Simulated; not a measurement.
**GeSiH$_{4}$OF$_{3}$: geometry relaxation**

The run: geometry relaxation of GeSiH$_{4}$OF$_{3}$, multiplicity 2. Method and program: UKS PBE/def2-SVP.

The input holds or restrains some coordinates. It belongs to a series of runs on one base structure; here: pulled along the bonds that form and break, towards end B. Figures and captions count atoms from 1; the log counts them from 0 in places.

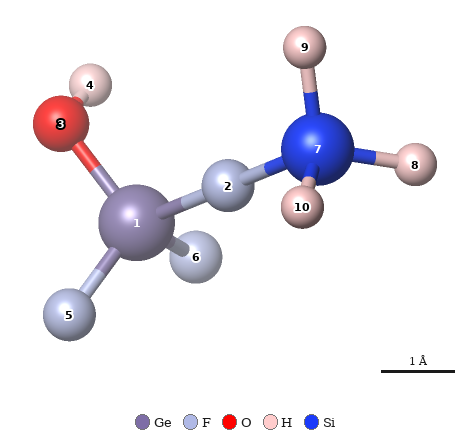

The input geometry (ball-and-stick view, seen at a tilt; atoms are numbered from 1 in the order of the input). Sticks mark near contacts. Bond lengths as drawn: F–Ge 1.68 to 1.93 Å, F–Si 1.89 Å, Ge–O 1.77 Å, H–O 1.01 Å and H–Si 1.46 Å.

The input
```yaml
crystal:
  periodic: [false, false, false]
  atoms:
    - { symbol: Ge, position_ang: [0.0, 0.0, 0.0] }
    - { symbol: F, position_ang: [0.0, 0.0, 1.93] }
    - { symbol: O, position_ang: [1.6691, 0.0, -0.5894] }
    - { symbol: H, position_ang: [1.9855, -0.9521, -0.7061] }
    - { symbol: F, position_ang: [-0.7913, 1.3709, -0.5594] }
    - { symbol: F, position_ang: [-0.7913, -1.3709, -0.5594] }
    - { symbol: Si, position_ang: [0.0, 0.0, 3.82] }
    - { symbol: H, position_ang: [-0.7436, -1.1581, 4.3074] }
    - { symbol: H, position_ang: [1.3747, -0.0649, 4.3074] }
    - { symbol: H, position_ang: [-0.6311, 1.223, 4.3074] }
magnetization:
  spin_polarized: true
  initial_magnetization: 1
basis:
  gaussian: { orbitals: def2-SVP }
hamiltonian:
  xc: pbe
relax:
  f_tol: 0.15
  max_steps: 25
  restrain:
    - { distance: [1, 6], at: 1.59, k: 30.0 }
    - { distance: [0, 1], at: 2.88, k: 30.0 }
```

Launch command:
```bash
dft run input.yaml --threads 4 --pin off --max-ram 5120MiB --backend cpu --events-out ev --progress --plain --runs-dir out
```

What the program printed
```
The last accepted step is kept in [file] (removed where the run ends without a failure and the disk answers)
Engine: dft, aarch64-unknown-linux-gnu
Functional definition: PBE
  parameter kappa = 0.804
  parameter beta = 0.06672455060314922
  exchange = pbe_x(kappa = kappa, mu = beta*pi^2/3)
  correlation = pbe_c(beta = beta)
1366 factors; their error is unknown
mean field evaluation 1: about -74610.2419 eV, gradient 5.3e1 eV
mean field evaluation 2: about -74544.6170 eV, gradient 1.3e2 eV
mean field evaluation 4: about -74619.4477 eV, gradient 8.1e0 eV
mean field evaluation 8: about -74619.6836 eV, gradient 2.1e-1 eV
mean field evaluation 16: about -74619.5920 eV, gradient 8.0e-4 eV
mean field -74619.59201630 eV, -2742.2194276228 hartree, gradient 2.5e-5 eV, S^2 0.751595; 0 other end points of the search recorded, 0 dependent functions left out
the calculation of the forces begins
reference -74619.59205818 eV, -2742.2194291618 hartree; 43, 42 occupied and 83, 84 virtual orbitals, 1366 factors
relax step   1: F+E_penalty+E_count = -74619.59201630 eV  Δ(F+E_penalty+E_count) = +0.000e0 eV  max|allowed force component| = 2.311e0 eV/Å  E_restraint = 14.88750000 eV  max|allowed force component, restraints' pulls added| = 3.929e1 eV/Å  Δτ_max = 0.0000 Å  (33 SCF iters, accepted)
  distance F 1 - Si 6 = 1.8900 Å
  distance Ge 0 - F 1 = 1.9300 Å
these checks for a lower state are left out or cut short: starts, cluster_reference, orbital_swaps, neighbouring_geometries, increment
1366 factors; their error is unknown
mean field -74620.09499237 eV, -2742.2379116527 hartree, gradient 2.0e-5 eV, S^2 0.751241; 0 other end points of the search recorded, 0 dependent functions left out
the calculation of the forces begins
reference -74620.09503524 eV, -2742.2379132280 hartree; 43, 42 occupied and 83, 84 virtual orbitals, 1366 factors
relax step   2: F+E_penalty+E_count = -74620.09499237 eV  Δ(F+E_penalty+E_count) = -5.030e-1 eV  max|allowed force component| = 2.421e0 eV/Å  E_restraint = 5.87927590 eV  max|allowed force component, restraints' pulls added| = 2.383e1 eV/Å  Δτ_max = 0.1947 Å  (38 SCF iters, accepted)
  distance F 1 - Si 6 = 1.7190 Å
  distance Ge 0 - F 1 = 2.2674 Å
these checks for a lower state are left out or cut short: starts, cluster_reference, orbital_swaps, neighbouring_geometries, increment
1366 factors; their error is unknown
mean field evaluation 32: about -74620.1080 eV, gradient 2.1e-2 eV
mean field -74620.01350145 eV, -2742.2349169165 hartree, gradient 1.8e-5 eV, S^2 0.751476; 0 other end points of the search recorded, 0 dependent functions left out
the calculation of the forces begins
reference -74620.01354506 eV, -2742.2349185190 hartree; 43, 42 occupied and 83, 84 virtual orbitals, 1366 factors
relax step   3: F+E_penalty+E_count = -74620.01350145 eV  Δ(F+E_penalty+E_count) = +8.149e-2 eV  max|allowed force component| = 3.973e0 eV/Å  E_restraint = 1.20676116 eV  max|allowed force component, restraints' pulls added| = 5.666e0 eV/Å  Δτ_max = 0.1948 Å  (37 SCF iters, accepted)
  distance F 1 - Si 6 = 1.5455 Å
  distance Ge 0 - F 1 = 2.5999 Å
these checks for a lower state are left out or cut short: starts, cluster_reference, orbital_swaps, neighbouring_geometries, increment
1366 factors; their error is unknown
mean field -74620.54104218 eV, -2742.2543036806 hartree, gradient 1.6e-5 eV, S^2 0.751637; 0 other end points of the search recorded, 0 dependent functions left out
the calculation of the forces begins
reference -74620.54108504 eV, -2742.2543052558 hartree; 43, 42 occupied and 83, 84 virtual orbitals, 1366 factors
relax step   4: F+E_penalty+E_count = -74620.54104218 eV  Δ(F+E_penalty+E_count) = -5.275e-1 eV  max|allowed force component| = 1.714e0 eV/Å  E_restraint = 0.07921075 eV  max|allowed force component, restraints' pulls added| = 1.073e0 eV/Å  Δτ_max = 0.1968 Å  (34 SCF iters, accepted)
  distance F 1 - Si 6 = 1.6037 Å
  distance Ge 0 - F 1 = 2.8086 Å
these checks for a lower state are left out or cut short: starts, cluster_reference, orbital_swaps, neighbouring_geometries, increment
1366 factors; their error is unknown
mean field -74620.83345150 eV, -2742.2650495250 hartree, gradient 2.5e-5 eV, S^2 0.751561; 0 other end points of the search recorded, 0 dependent functions left out
the calculation of the forces begins
reference -74620.83349422 eV, -2742.2650510951 hartree; 43, 42 occupied and 83, 84 virtual orbitals, 1366 factors
relax step   5: F+E_penalty+E_count = -74620.83345150 eV  Δ(F+E_penalty+E_count) = -2.924e-1 eV  max|allowed force component| = 1.318e0 eV/Å  E_restraint = 0.02636613 eV  max|allowed force component, restraints' pulls added| = 8.907e-1 eV/Å  Δτ_max = 0.1949 Å  (38 SCF iters, accepted)
  distance F 1 - Si 6 = 1.6151 Å
  distance Ge 0 - F 1 = 2.8464 Å
these checks for a lower state are left out or cut short: starts, cluster_reference, orbital_swaps, neighbouring_geometries, increment
1366 factors; their error is unknown
mean field -74620.91194105 eV, -2742.2679339628 hartree, gradient 1.6e-5 eV, S^2 0.751532; 0 other end points of the search recorded, 0 dependent functions left out
the calculation of the forces begins
reference -74620.91198404 eV, -2742.2679355427 hartree; 43, 42 occupied and 83, 84 virtual orbitals, 1366 factors
relax step   6: F+E_penalty+E_count = -74620.91194105 eV  Δ(F+E_penalty+E_count) = -7.849e-2 eV  max|allowed force component| = 8.906e-1 eV/Å  E_restraint = 0.01762480 eV  max|allowed force component, restraints' pulls added| = 4.389e-1 eV/Å  Δτ_max = 0.1646 Å  (34 SCF iters, accepted)
  distance F 1 - Si 6 = 1.6243 Å
  distance Ge 0 - F 1 = 2.8799 Å
these checks for a lower state are left out or cut short: starts, cluster_reference, orbital_swaps, neighbouring_geometries, increment
1366 factors; their error is unknown
mean field evaluation 64: about -74620.9181 eV, gradient 1.4e-4 eV
mean field -74620.91812472 eV, -2742.2681612085 hartree, gradient 9.7e-6 eV, S^2 0.751513; 0 other end points of the search recorded, 0 dependent functions left out
the calculation of the forces begins
reference -74620.91816784 eV, -2742.2681627930 hartree; 43, 42 occupied and 83, 84 virtual orbitals, 1366 factors
relax step   7: F+E_penalty+E_count = -74620.91812472 eV  Δ(F+E_penalty+E_count) = -6.184e-3 eV  max|allowed force component| = 9.809e-1 eV/Å  E_restraint = 0.01711725 eV  max|allowed force component, restraints' pulls added| = 1.127e-1 eV/Å  Δτ_max = 0.0345 Å  (33 SCF iters, accepted)
  distance F 1 - Si 6 = 1.6235 Å
  distance Ge 0 - F 1 = 2.8842 Å
```

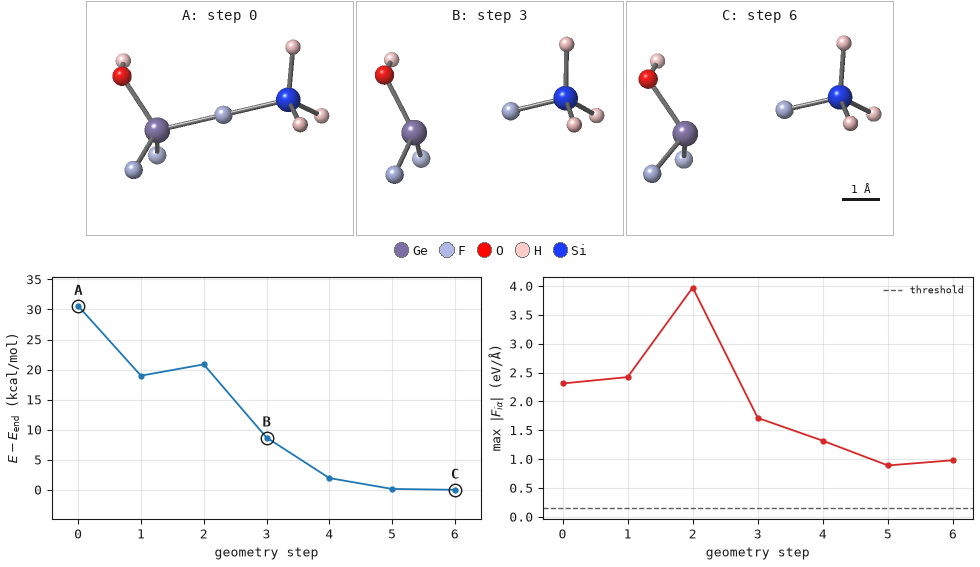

Frames of the restrained relaxation (ball-and-stick view, seen at a tilt) above the curves, on which the letters mark them (the first geometry is step 0 here and step 1 in the log).

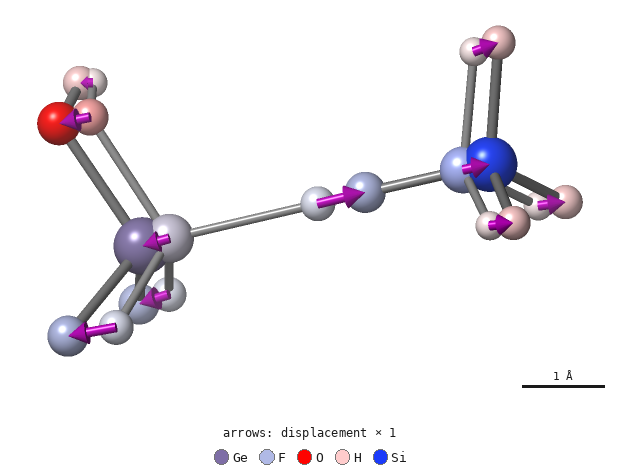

Start (faint) and end (solid) with the displacements as pink arrows, at true length (ball-and-stick view, seen at a tilt). The two geometries are laid on each other by the best rigid fit. After 6 geometry steps the energy has fallen by 30.6 kcal/mol. Largest force component: 2.3 eV/Å at the start, 0.98 eV/Å at the end. The largest moves after the best rigid fit, 0.61 Å, are those of F2 and F5. By element the largest moves are F 0.61 Å, O 0.40 Å, Ge 0.35 Å, H 0.34 Å, Si 0.34 Å. Among the contacts that change: Ge1–F2 1.930 → 2.884 Å, F2–Si7 1.890 → 1.624 Å, Ge1–F6 1.679 → 1.774 Å, Ge1–F5 1.679 → 1.765 Å. Bonds break: Ge1–F2 (1.93 → 2.88 Å). Among the angles that change: O3–Ge1–F5 109.5° → 104.3°, F5–Ge1–F6 109.5° → 106.2°, O3–Ge1–F6 109.5° → 106.5°. (Atoms are counted from 1 in the order of the input.)

```
1366 factors; their error is unknown
mean field -74620.91812472 eV, -2742.2681612085 hartree, gradient 9.6e-6 eV, S^2 0.751513; 1 other end points of the search recorded, 0 dependent functions left out
the calculation of the forces begins
reference -74620.91816784 eV, -2742.2681627930 hartree; 43, 42 occupied and 83, 84 virtual orbitals, 1366 factors
Total energy: -74620.91816784 eV, -2742.2681627930 hartree
Atom 0 at    -0.013784     0.033763    -0.346604 Å, force     0.012967     0.054085    -0.205806 eV/Å
Atom 1 at     0.001088    -0.034857     2.536764 Å, force     0.008682    -0.021268    -0.881485 eV/Å
Atom 2 at     1.677232    -0.008390    -0.993751 Å, force    -0.112674    -0.077356     0.083693 eV/Å
Atom 3 at     2.021593    -0.915930    -0.855264 Å, force     0.049549     0.055661    -0.036912 eV/Å
Atom 4 at    -0.759647     1.406675    -1.167164 Å, force     0.036851    -0.061106     0.033156 eV/Å
Atom 5 at    -0.826926    -1.415440    -0.967595 Å, force     0.008666     0.039378     0.031972 eV/Å
Atom 6 at    -0.006799    -0.008566     4.160048 Å, force     0.001611     0.003406     0.980933 eV/Å
Atom 7 at    -0.776410    -1.201437     4.644042 Å, force     0.002463     0.005796     0.001331 eV/Å
Atom 8 at     1.415291    -0.070593     4.633982 Å, force    -0.007536     0.000809     0.001655 eV/Å
Atom 9 at    -0.659639     1.262677     4.613441 Å, force    -0.000579     0.000596    -0.008537 eV/Å
Dipole moment:     0.281752    -0.249811     0.835279 e Å
```

Trajectory as extended XYZ (Å, eV, eV/Å), 7 frames, from step=1 to step=7
```
10
Properties=species:S:1:pos:R:3:forces:R:3 step=1 energy=-74619.59202
Ge    0.0000    0.0000    0.0000    2.0229   0.1073   0.8014
F     0.0000    0.0000    1.9300   -0.0708  -0.0043   1.7949
O     1.6691    0.0000   -0.5894    1.0541  -1.1718  -0.5664
H     1.9855   -0.9521   -0.7061   -0.4194   1.2411   0.1445
F    -0.7913    1.3709   -0.5594   -1.2048   2.1340  -1.0217
F    -0.7913   -1.3709   -0.5594   -1.3857  -2.3107  -1.0667
Si    0.0000    0.0000    3.8200   -0.0016   0.0140  -0.2452
H    -0.7436   -1.1581    4.3074   -0.4080  -0.6379   0.0534
H     1.3747   -0.0649    4.3074    0.7576  -0.0381   0.0583
H    -0.6311    1.2230    4.3074   -0.3442   0.6663   0.0475
10
Properties=species:S:1:pos:R:3:forces:R:3 step=2 energy=-74620.09499
Ge    0.0113    0.0007   -0.1426    1.0621   0.1037   2.4214
F     0.0002    0.0000    2.1247   -0.0085  -0.0144   1.5846
O     1.6984   -0.0044   -0.6124    1.4891  -0.5213  -1.0155
H     1.9874   -0.9479   -0.7069   -0.0378   0.4975  -0.0005
F    -0.8115    1.4054   -0.5878   -1.1990   2.1647  -1.2850
F    -0.8138   -1.4060   -0.5875   -1.2987  -2.2412  -1.2827
Si   -0.0001    0.0001    3.8437   -0.0158   0.0182  -0.7275
H    -0.7504   -1.1687    4.3089   -0.3312  -0.5227   0.1010
H     1.3872   -0.0655    4.3090    0.6214  -0.0327   0.1020
H    -0.6369    1.2342    4.3088   -0.2817   0.5483   0.1023
10
Properties=species:S:1:pos:R:3:forces:R:3 step=3 energy=-74620.01350
Ge    0.0222    0.0030   -0.2803   -0.0615   0.0883   2.7374
F    -0.0030   -0.0007    2.3195    0.0032  -0.0147  -3.9726
O     1.7318   -0.0076   -0.6396    1.4461   0.0227  -1.0814
H     1.9933   -0.9474   -0.7094    0.2534  -0.1178  -0.0685
F    -0.8346    1.4487   -0.6176   -0.7971   1.5194  -1.1171
F    -0.8374   -1.4485   -0.6161   -0.8338  -1.5099  -1.0889
Si   -0.0005    0.0005    3.8649   -0.0163   0.0127   3.7261
H    -0.7560   -1.1778    4.3122   -0.2855  -0.4539   0.2914
H     1.3980   -0.0661    4.3120    0.5366  -0.0282   0.2802
H    -0.6418    1.2438    4.3122   -0.2451   0.4815   0.2934
10
Properties=species:S:1:pos:R:3:forces:R:3 step=4 energy=-74620.54104
Ge    0.0204    0.0098   -0.3776   -1.0969   0.0574   1.6659
F    -0.0112   -0.0035    2.4308    0.0142  -0.0124  -1.7139
O     1.7471   -0.0119   -0.7918    0.6966  -0.2932  -0.7127
H     2.0308   -0.9556   -0.7444    0.0426   0.2637  -0.0753
F    -0.8520    1.5016   -0.8063    0.2112  -0.1633  -0.5506
F    -0.8587   -1.4939   -0.7822    0.1442   0.1408  -0.5112
Si   -0.0032    0.0008    4.0345   -0.0062   0.0033   0.9310
H    -0.7727   -1.2044    4.4341   -0.1056  -0.1661   0.3318
H     1.4279   -0.0677    4.4281    0.1896  -0.0086   0.3089
H    -0.6564    1.2727    4.4326   -0.0898   0.1783   0.3261
10
Properties=species:S:1:pos:R:3:forces:R:3 step=5 energy=-74620.83345
Ge   -0.0001    0.0125   -0.3369   -0.5470   0.0798   0.1168
F    -0.0125   -0.0104    2.5094    0.0096  -0.0100  -1.3185
O     1.7076   -0.0185   -0.9246    0.0421  -0.3675  -0.0823
H     2.0310   -0.9421   -0.7810   -0.0599   0.3930  -0.1193
F    -0.8147    1.4626   -0.9936    0.3466  -0.5071  -0.0154
F    -0.8335   -1.4577   -0.9373    0.2145   0.4081  -0.0204
Si   -0.0042    0.0002    4.1244    0.0009  -0.0035   0.7512
H    -0.7762   -1.2101    4.5388   -0.0203  -0.0256   0.2399
H     1.4341   -0.0677    4.5266    0.0301   0.0011   0.2219
H    -0.6594    1.2791    4.5322   -0.0167   0.0316   0.2261
10
Properties=species:S:1:pos:R:3:forces:R:3 step=6 energy=-74620.91194
Ge   -0.0126    0.0211   -0.3367   -0.0643   0.1623  -0.4360
F    -0.0040   -0.0253    2.5429    0.0045  -0.0131  -0.8906
O     1.6767   -0.0119   -0.9985   -0.1199  -0.1912   0.1724
H     2.0167   -0.9231   -0.8529    0.0306   0.1721  -0.0744
F    -0.7643    1.4119   -1.1419    0.1279  -0.2302   0.1554
F    -0.8152   -1.4193   -0.9998    0.0214   0.0956   0.0923
Si   -0.0078   -0.0037    4.1670    0.0138  -0.0098   0.8847
H    -0.7766   -1.2031    4.6368    0.0088   0.0241   0.0368
H     1.4197   -0.0678    4.6254   -0.0262   0.0034   0.0348
H    -0.6606    1.2692    4.6156    0.0034  -0.0131   0.0246
10
Properties=species:S:1:pos:R:3:forces:R:3 step=7 energy=-74620.91812
Ge   -0.0138    0.0338   -0.3466    0.0130   0.0541  -0.2058
F     0.0011   -0.0349    2.5368    0.0087  -0.0213  -0.8815
O     1.6772   -0.0084   -0.9938   -0.1127  -0.0774   0.0837
H     2.0216   -0.9159   -0.8553    0.0495   0.0557  -0.0369
F    -0.7596    1.4067   -1.1672    0.0369  -0.0611   0.0332
F    -0.8269   -1.4154   -0.9676    0.0087   0.0394   0.0320
Si   -0.0068   -0.0086    4.1600    0.0016   0.0034   0.9809
H    -0.7764   -1.2014    4.6440    0.0025   0.0058   0.0013
H     1.4153   -0.0706    4.6340   -0.0075   0.0008   0.0017
H    -0.6596    1.2627    4.6134   -0.0006   0.0006  -0.0085
```

Results in brief

- outcome: converged under the restraints of the input
- total energy: −74620.9182 eV
- mean-field energy: −74620.9182 eV
- ⟨S²⟩: 0.752
- largest force (length of the vector) at the end, held atoms and coordinates included: 0.981 eV/Å
- hardware: 4 threads of Arm Neoverse V1, 24 GiB of memory available, shared host
- wall time: 20 s (CPU time 74 s)
- peak memory: 0.22 GiB
